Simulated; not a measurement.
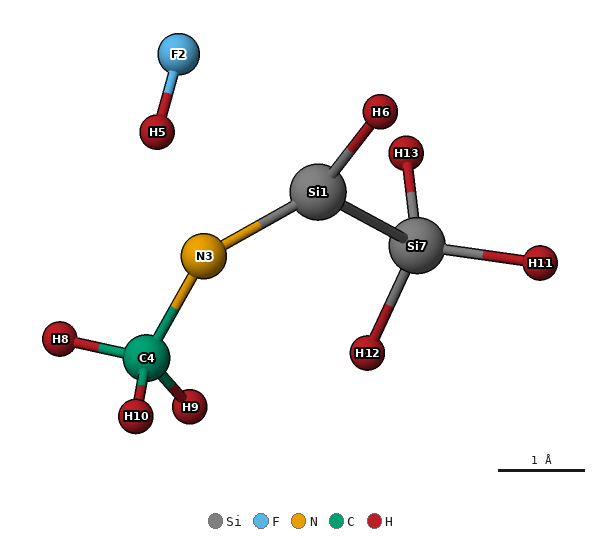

Figure 1. The structure as given in the input (ball-and-stick view, seen at a tilt; atoms are numbered from 1 in the order of the input). Bond lengths as drawn: C–H 1.10 to 1.11 Å, C–N 1.43 Å, F–H 1.01 Å, H–Si 1.49 to 1.50 Å, N–Si 1.63 Å and Si–Si 2.36 Å.

CH$_{8}$FNSi$_{2}$: molecular dynamics (part 1 of 3)

System: CH$_{8}$FNSi$_{2}$.
Method: UKS PBE0/def2-SVP.

It belongs to a series of runs on one base structure; here: dynamics from the highest image of the converged band. Figures and captions count atoms from 1; the log counts them from 0 in places.

**The program's output**
```
Engine: dft, aarch64-unknown-linux-gnu
Functional definition: PBE0
  parameter a = 0.25
  parameter kappa = 0.804
  parameter beta = 0.06672455060314922
  exchange = (1 - a)*pbe_x(kappa = kappa, mu = beta*pi^2/3) + a*exact_x
  correlation = pbe_c(beta = beta)
1257 factors; integrals over basis functions are off by at most 2.9e-4 eV
mean field evaluation 1: about -21098.7039 eV, gradient 4.2e1 eV
mean field evaluation 2: about -21057.3860 eV, gradient 9.1e1 eV
mean field evaluation 4: about -21106.5362 eV, gradient 7.3e0 eV
mean field evaluation 8: about -21106.7226 eV, gradient 5.7e-1 eV
mean field evaluation 16: about -21106.7242 eV, gradient 8.5e-5 eV
mean field -21106.72419801 eV, -775.6578076253 hartree, gradient 8.5e-5 eV, S^2 0.000000; 0 other end points of the search recorded, 0 dependent functions left out
the calculation of the forces begins
reference -21106.72422691 eV, -775.6578086875 hartree; 29, 29 occupied and 89, 89 virtual orbitals, 1257 factors
md step     0: t =     0.00 fs  T =   100.0 K  F+E_penalty+E_count = -21106.72419801 eV  E_kin = 0.142186 eV  conserved = -21106.58201201 eV  (31 SCF iters)
these checks for a lower state are left out or cut short: starts, cluster_reference, orbital_swaps, neighbouring_geometries, increment
1257 factors; integrals over basis functions are off by at most 2.9e-4 eV
mean field -21106.71985547 eV, -775.6576480400 hartree, gradient 1.3e-5 eV, S^2 0.000000; 0 other end points of the search recorded, 0 dependent functions left out
the calculation of the forces begins
reference -21106.71988435 eV, -775.6576491011 hartree; 29, 29 occupied and 89, 89 virtual orbitals, 1257 factors
md step     1: t =     0.50 fs  T =    97.0 K  F+E_penalty+E_count = -21106.71985547 eV  E_kin = 0.137891 eV  conserved = -21106.58196447 eV  (31 SCF iters)
[... from here on the SCF iterations and repeated set-up lines of each step are left out, up to the last step ...]
md step     2: t =     1.00 fs  T =    89.1 K  F+E_penalty+E_count = -21106.70853229 eV  E_kin = 0.126744 eV  conserved = -21106.58178821 eV  (31 SCF iters)
md step     3: t =     1.50 fs  T =    78.4 K  F+E_penalty+E_count = -21106.69307330 eV  E_kin = 0.111543 eV  conserved = -21106.58153037 eV  (31 SCF iters)
md step     4: t =     2.00 fs  T =    67.7 K  F+E_penalty+E_count = -21106.67755106 eV  E_kin = 0.096271 eV  conserved = -21106.58128003 eV  (29 SCF iters)
md step     5: t =     2.50 fs  T =    59.6 K  F+E_penalty+E_count = -21106.66588191 eV  E_kin = 0.084749 eV  conserved = -21106.58113274 eV  (30 SCF iters)
md step     6: t =     3.00 fs  T =    55.7 K  F+E_penalty+E_count = -21106.66036431 eV  E_kin = 0.079221 eV  conserved = -21106.58114281 eV  (29 SCF iters)
md step     7: t =     3.50 fs  T =    56.0 K  F+E_penalty+E_count = -21106.66086204 eV  E_kin = 0.079571 eV  conserved = -21106.58129089 eV  (30 SCF iters)
md step     8: t =     4.00 fs  T =    58.8 K  F+E_penalty+E_count = -21106.66507669 eV  E_kin = 0.083575 eV  conserved = -21106.58150142 eV  (30 SCF iters)
md step     9: t =     4.50 fs  T =    61.9 K  F+E_penalty+E_count = -21106.66970140 eV  E_kin = 0.088018 eV  conserved = -21106.58168369 eV  (29 SCF iters)
md step    10: t =     5.00 fs  T =    63.3 K  F+E_penalty+E_count = -21106.67181110 eV  E_kin = 0.090035 eV  conserved = -21106.58177567 eV  (31 SCF iters)
md step    11: t =     5.50 fs  T =    61.9 K  F+E_penalty+E_count = -21106.66984474 eV  E_kin = 0.088083 eV  conserved = -21106.58176170 eV  (29 SCF iters)
md step    12: t =     6.00 fs  T =    57.8 K  F+E_penalty+E_count = -21106.66390365 eV  E_kin = 0.082242 eV  conserved = -21106.58166170 eV  (30 SCF iters)
md step    13: t =     6.50 fs  T =    52.0 K  F+E_penalty+E_count = -21106.65546836 eV  E_kin = 0.073953 eV  conserved = -21106.58151578 eV  (30 SCF iters)
md step    14: t =     7.00 fs  T =    46.0 K  F+E_penalty+E_count = -21106.64678201 eV  E_kin = 0.065414 eV  conserved = -21106.58136846 eV  (29 SCF iters)
md step    15: t =     7.50 fs  T =    41.4 K  F+E_penalty+E_count = -21106.64014569 eV  E_kin = 0.058887 eV  conserved = -21106.58125830 eV  (30 SCF iters)
md step    16: t =     8.00 fs  T =    39.4 K  F+E_penalty+E_count = -21106.63729617 eV  E_kin = 0.056084 eV  conserved = -21106.58121184 eV  (30 SCF iters)
md step    17: t =     8.50 fs  T =    40.6 K  F+E_penalty+E_count = -21106.63897271 eV  E_kin = 0.057733 eV  conserved = -21106.58124013 eV  (31 SCF iters)
md step    18: t =     9.00 fs  T =    44.6 K  F+E_penalty+E_count = -21106.64473557 eV  E_kin = 0.063398 eV  conserved = -21106.58133743 eV  (30 SCF iters)
md step    19: t =     9.50 fs  T =    50.3 K  F+E_penalty+E_count = -21106.65305826 eV  E_kin = 0.071576 eV  conserved = -21106.58148237 eV  (28 SCF iters)
md step    20: t =    10.00 fs  T =    56.3 K  F+E_penalty+E_count = -21106.66167562 eV  E_kin = 0.080034 eV  conserved = -21106.58164148 eV  (33 SCF iters)
md step    21: t =    10.50 fs  T =    60.7 K  F+E_penalty+E_count = -21106.66813267 eV  E_kin = 0.086361 eV  conserved = -21106.58177190 eV  (30 SCF iters)
md step    22: t =    11.00 fs  T =    62.3 K  F+E_penalty+E_count = -21106.67045827 eV  E_kin = 0.088626 eV  conserved = -21106.58183186 eV  (31 SCF iters)
md step    23: t =    11.50 fs  T =    60.5 K  F+E_penalty+E_count = -21106.66782233 eV  E_kin = 0.086031 eV  conserved = -21106.58179143 eV  (30 SCF iters)
md step    24: t =    12.00 fs  T =    55.8 K  F+E_penalty+E_count = -21106.66097683 eV  E_kin = 0.079326 eV  conserved = -21106.58165060 eV  (30 SCF iters)
md step    25: t =    12.50 fs  T =    49.8 K  F+E_penalty+E_count = -21106.65221391 eV  E_kin = 0.070762 eV  conserved = -21106.58145212 eV  (30 SCF iters)
md step    26: t =    13.00 fs  T =    44.6 K  F+E_penalty+E_count = -21106.64466389 eV  E_kin = 0.063386 eV  conserved = -21106.58127752 eV  (29 SCF iters)
md step    27: t =    13.50 fs  T =    42.1 K  F+E_penalty+E_count = -21106.64104634 eV  E_kin = 0.059837 eV  conserved = -21106.58120924 eV  (30 SCF iters)
md step    28: t =    14.00 fs  T =    43.0 K  F+E_penalty+E_count = -21106.64241614 eV  E_kin = 0.061131 eV  conserved = -21106.58128510 eV  (29 SCF iters)
md step    29: t =    14.50 fs  T =    46.5 K  F+E_penalty+E_count = -21106.64759872 eV  E_kin = 0.066127 eV  conserved = -21106.58147198 eV  (29 SCF iters)
md step    30: t =    15.00 fs  T =    50.6 K  F+E_penalty+E_count = -21106.65369350 eV  E_kin = 0.072010 eV  conserved = -21106.58168359 eV  (30 SCF iters)
md step    31: t =    15.50 fs  T =    53.1 K  F+E_penalty+E_count = -21106.65738097 eV  E_kin = 0.075552 eV  conserved = -21106.58182892 eV  (30 SCF iters)
md step    32: t =    16.00 fs  T =    52.4 K  F+E_penalty+E_count = -21106.65632343 eV  E_kin = 0.074469 eV  conserved = -21106.58185458 eV  (29 SCF iters)
md step    33: t =    16.50 fs  T =    48.0 K  F+E_penalty+E_count = -21106.65001601 eV  E_kin = 0.068257 eV  conserved = -21106.58175897 eV  (30 SCF iters)
md step    34: t =    17.00 fs  T =    41.0 K  F+E_penalty+E_count = -21106.63985010 eV  E_kin = 0.058269 eV  conserved = -21106.58158079 eV  (30 SCF iters)
md step    35: t =    17.50 fs  T =    33.2 K  F+E_penalty+E_count = -21106.62853965 eV  E_kin = 0.047161 eV  conserved = -21106.58137819 eV  (30 SCF iters)
md step    36: t =    18.00 fs  T =    26.7 K  F+E_penalty+E_count = -21106.61922660 eV  E_kin = 0.038019 eV  conserved = -21106.58120731 eV  (30 SCF iters)
md step    37: t =    18.50 fs  T =    23.5 K  F+E_penalty+E_count = -21106.61457960 eV  E_kin = 0.033468 eV  conserved = -21106.58111207 eV  (29 SCF iters)
md step    38: t =    19.00 fs  T =    24.6 K  F+E_penalty+E_count = -21106.61609644 eV  E_kin = 0.034982 eV  conserved = -21106.58111424 eV  (28 SCF iters)
md step    39: t =    19.50 fs  T =    29.9 K  F+E_penalty+E_count = -21106.62374797 eV  E_kin = 0.042536 eV  conserved = -21106.58121179 eV  (28 SCF iters)
md step    40: t =    20.00 fs  T =    38.4 K  F+E_penalty+E_count = -21106.63600288 eV  E_kin = 0.054622 eV  conserved = -21106.58138052 eV  (28 SCF iters)
md step    41: t =    20.50 fs  T =    48.3 K  F+E_penalty+E_count = -21106.65020527 eV  E_kin = 0.068624 eV  conserved = -21106.58158176 eV  (30 SCF iters)
md step    42: t =    21.00 fs  T =    57.3 K  F+E_penalty+E_count = -21106.66320707 eV  E_kin = 0.081440 eV  conserved = -21106.58176689 eV  (30 SCF iters)
md step    43: t =    21.50 fs  T =    63.5 K  F+E_penalty+E_count = -21106.67214140 eV  E_kin = 0.090254 eV  conserved = -21106.58188767 eV  (33 SCF iters)
md step    44: t =    22.00 fs  T =    65.6 K  F+E_penalty+E_count = -21106.67518718 eV  E_kin = 0.093281 eV  conserved = -21106.58190605 eV  (30 SCF iters)
md step    45: t =    22.50 fs  T =    63.5 K  F+E_penalty+E_count = -21106.67215723 eV  E_kin = 0.090350 eV  conserved = -21106.58180704 eV  (30 SCF iters)
md step    46: t =    23.00 fs  T =    58.4 K  F+E_penalty+E_count = -21106.66470422 eV  E_kin = 0.083092 eV  conserved = -21106.58161247 eV  (29 SCF iters)
md step    47: t =    23.50 fs  T =    52.4 K  F+E_penalty+E_count = -21106.65594712 eV  E_kin = 0.074562 eV  conserved = -21106.58138472 eV  (29 SCF iters)
md step    48: t =    24.00 fs  T =    48.0 K  F+E_penalty+E_count = -21106.64947501 eV  E_kin = 0.068264 eV  conserved = -21106.58121121 eV  (29 SCF iters)
md step    49: t =    24.50 fs  T =    47.0 K  F+E_penalty+E_count = -21106.64799476 eV  E_kin = 0.066828 eV  conserved = -21106.58116634 eV  (30 SCF iters)
md step    50: t =    25.00 fs  T =    49.9 K  F+E_penalty+E_count = -21106.65220501 eV  E_kin = 0.070934 eV  conserved = -21106.58127052 eV  (30 SCF iters)
md step    51: t =    25.50 fs  T =    55.6 K  F+E_penalty+E_count = -21106.66049549 eV  E_kin = 0.079020 eV  conserved = -21106.58147538 eV  (29 SCF iters)
md step    52: t =    26.00 fs  T =    61.9 K  F+E_penalty+E_count = -21106.66966712 eV  E_kin = 0.087974 eV  conserved = -21106.58169276 eV  (31 SCF iters)
md step    53: t =    26.50 fs  T =    66.4 K  F+E_penalty+E_count = -21106.67627890 eV  E_kin = 0.094439 eV  conserved = -21106.58183948 eV  (30 SCF iters)
md step    54: t =    27.00 fs  T =    67.6 K  F+E_penalty+E_count = -21106.67794406 eV  E_kin = 0.096073 eV  conserved = -21106.58187119 eV  (31 SCF iters)
md step    55: t =    27.50 fs  T =    64.9 K  F+E_penalty+E_count = -21106.67404622 eV  E_kin = 0.092256 eV  conserved = -21106.58179025 eV  (30 SCF iters)
md step    56: t =    28.00 fs  T =    59.1 K  F+E_penalty+E_count = -21106.66573518 eV  E_kin = 0.084101 eV  conserved = -21106.58163457 eV  (30 SCF iters)
md step    57: t =    28.50 fs  T =    52.0 K  F+E_penalty+E_count = -21106.65537338 eV  E_kin = 0.073918 eV  conserved = -21106.58145516 eV  (29 SCF iters)
md step    58: t =    29.00 fs  T =    45.3 K  F+E_penalty+E_count = -21106.64573850 eV  E_kin = 0.064437 eV  conserved = -21106.58130104 eV  (30 SCF iters)
md step    59: t =    29.50 fs  T =    40.8 K  F+E_penalty+E_count = -21106.63924408 eV  E_kin = 0.058036 eV  conserved = -21106.58120780 eV  (31 SCF iters)
md step    60: t =    30.00 fs  T =    39.5 K  F+E_penalty+E_count = -21106.63736372 eV  E_kin = 0.056171 eV  conserved = -21106.58119229 eV  (29 SCF iters)
md step    61: t =    30.50 fs  T =    41.6 K  F+E_penalty+E_count = -21106.64034972 eV  E_kin = 0.059097 eV  conserved = -21106.58125261 eV  (29 SCF iters)
md step    62: t =    31.00 fs  T =    46.3 K  F+E_penalty+E_count = -21106.64725447 eV  E_kin = 0.065883 eV  conserved = -21106.58137160 eV  (29 SCF iters)
md step    63: t =    31.50 fs  T =    52.5 K  F+E_penalty+E_count = -21106.65620301 eV  E_kin = 0.074681 eV  conserved = -21106.58152190 eV  (29 SCF iters)
md step    64: t =    32.00 fs  T =    58.5 K  F+E_penalty+E_count = -21106.66484006 eV  E_kin = 0.083170 eV  conserved = -21106.58167006 eV  (29 SCF iters)
md step    65: t =    32.50 fs  T =    62.7 K  F+E_penalty+E_count = -21106.67088002 eV  E_kin = 0.089102 eV  conserved = -21106.58177849 eV  (29 SCF iters)
md step    66: t =    33.00 fs  T =    63.9 K  F+E_penalty+E_count = -21106.67270139 eV  E_kin = 0.090888 eV  conserved = -21106.58181294 eV  (34 SCF iters)
md step    67: t =    33.50 fs  T =    62.0 K  F+E_penalty+E_count = -21106.66988294 eV  E_kin = 0.088131 eV  conserved = -21106.58175148 eV  (29 SCF iters)
md step    68: t =    34.00 fs  T =    57.6 K  F+E_penalty+E_count = -21106.66351601 eV  E_kin = 0.081915 eV  conserved = -21106.58160062 eV  (30 SCF iters)
md step    69: t =    34.50 fs  T =    52.5 K  F+E_penalty+E_count = -21106.65606068 eV  E_kin = 0.074654 eV  conserved = -21106.58140632 eV  (29 SCF iters)
md step    70: t =    35.00 fs  T =    48.8 K  F+E_penalty+E_count = -21106.65060020 eV  E_kin = 0.069354 eV  conserved = -21106.58124594 eV  (29 SCF iters)
md step    71: t =    35.50 fs  T =    48.1 K  F+E_penalty+E_count = -21106.64963745 eV  E_kin = 0.068442 eV  conserved = -21106.58119542 eV  (29 SCF iters)
md step    72: t =    36.00 fs  T =    51.1 K  F+E_penalty+E_count = -21106.65394236 eV  E_kin = 0.072655 eV  conserved = -21106.58128730 eV  (29 SCF iters)
md step    73: t =    36.50 fs  T =    56.7 K  F+E_penalty+E_count = -21106.66208121 eV  E_kin = 0.080595 eV  conserved = -21106.58148607 eV  (29 SCF iters)
md step    74: t =    37.00 fs  T =    62.8 K  F+E_penalty+E_count = -21106.67095310 eV  E_kin = 0.089244 eV  conserved = -21106.58170861 eV  (29 SCF iters)
md step    75: t =    37.50 fs  T =    67.0 K  F+E_penalty+E_count = -21106.67706123 eV  E_kin = 0.095195 eV  conserved = -21106.58186656 eV  (30 SCF iters)
md step    76: t =    38.00 fs  T =    67.5 K  F+E_penalty+E_count = -21106.67787404 eV  E_kin = 0.095968 eV  conserved = -21106.58190636 eV  (29 SCF iters)
md step    77: t =    38.50 fs  T =    63.9 K  F+E_penalty+E_count = -21106.67267493 eV  E_kin = 0.090851 eV  conserved = -21106.58182398 eV  (30 SCF iters)
md step    78: t =    39.00 fs  T =    57.0 K  F+E_penalty+E_count = -21106.66265855 eV  E_kin = 0.081002 eV  conserved = -21106.58165627 eV  (29 SCF iters)
md step    79: t =    39.50 fs  T =    48.5 K  F+E_penalty+E_count = -21106.65038663 eV  E_kin = 0.068928 eV  conserved = -21106.58145897 eV  (29 SCF iters)
md step    80: t =    40.00 fs  T =    40.5 K  F+E_penalty+E_count = -21106.63891366 eV  E_kin = 0.057624 eV  conserved = -21106.58128917 eV  (29 SCF iters)
md step    81: t =    40.50 fs  T =    35.0 K  F+E_penalty+E_count = -21106.63089633 eV  E_kin = 0.049709 eV  conserved = -21106.58118761 eV  (29 SCF iters)
md step    82: t =    41.00 fs  T =    32.9 K  F+E_penalty+E_count = -21106.62794032 eV  E_kin = 0.046769 eV  conserved = -21106.58117181 eV  (29 SCF iters)
md step    83: t =    41.50 fs  T =    34.5 K  F+E_penalty+E_count = -21106.63030319 eV  E_kin = 0.049066 eV  conserved = -21106.58123767 eV  (29 SCF iters)
md step    84: t =    42.00 fs  T =    39.1 K  F+E_penalty+E_count = -21106.63694995 eV  E_kin = 0.055586 eV  conserved = -21106.58136439 eV  (30 SCF iters)
md step    85: t =    42.50 fs  T =    45.3 K  F+E_penalty+E_count = -21106.64587968 eV  E_kin = 0.064358 eV  conserved = -21106.58152181 eV  (30 SCF iters)
md step    86: t =    43.00 fs  T =    51.3 K  F+E_penalty+E_count = -21106.65461353 eV  E_kin = 0.072939 eV  conserved = -21106.58167445 eV  (29 SCF iters)
md step    87: t =    43.50 fs  T =    55.5 K  F+E_penalty+E_count = -21106.66076480 eV  E_kin = 0.078977 eV  conserved = -21106.58178745 eV  (29 SCF iters)
md step    88: t =    44.00 fs  T =    56.8 K  F+E_penalty+E_count = -21106.66261795 eV  E_kin = 0.080791 eV  conserved = -21106.58182742 eV  (29 SCF iters)
md step    89: t =    44.50 fs  T =    54.8 K  F+E_penalty+E_count = -21106.65964310 eV  E_kin = 0.077869 eV  conserved = -21106.58177424 eV  (30 SCF iters)
md step    90: t =    45.00 fs  T =    50.0 K  F+E_penalty+E_count = -21106.65278315 eV  E_kin = 0.071149 eV  conserved = -21106.58163442 eV  (32 SCF iters)
md step    91: t =    45.50 fs  T =    44.2 K  F+E_penalty+E_count = -21106.64431542 eV  E_kin = 0.062865 eV  conserved = -21106.58144995 eV  (29 SCF iters)
md step    92: t =    46.00 fs  T =    39.3 K  F+E_penalty+E_count = -21106.63717310 eV  E_kin = 0.055883 eV  conserved = -21106.58128998 eV  (30 SCF iters)
md step    93: t =    46.50 fs  T =    37.0 K  F+E_penalty+E_count = -21106.63387237 eV  E_kin = 0.052651 eV  conserved = -21106.58122142 eV  (28 SCF iters)
md step    94: t =    47.00 fs  T =    38.1 K  F+E_penalty+E_count = -21106.63549364 eV  E_kin = 0.054220 eV  conserved = -21106.58127399 eV  (30 SCF iters)
md step    95: t =    47.50 fs  T =    42.1 K  F+E_penalty+E_count = -21106.64123901 eV  E_kin = 0.059818 eV  conserved = -21106.58142121 eV  (30 SCF iters)
```

The PBE0/def2-SVP dynamics run behind this (13 atoms in its input) took 15 min of wall time on 4 threads of Arm Neoverse N1, with a peak memory of 0.4 GiB. The command was `dft run input.yaml --threads 4 --pin off --max-ram 5120MiB --backend cpu --events-out ev --progress --plain --runs-dir out`. The host was shared with other jobs. The program was a development build.
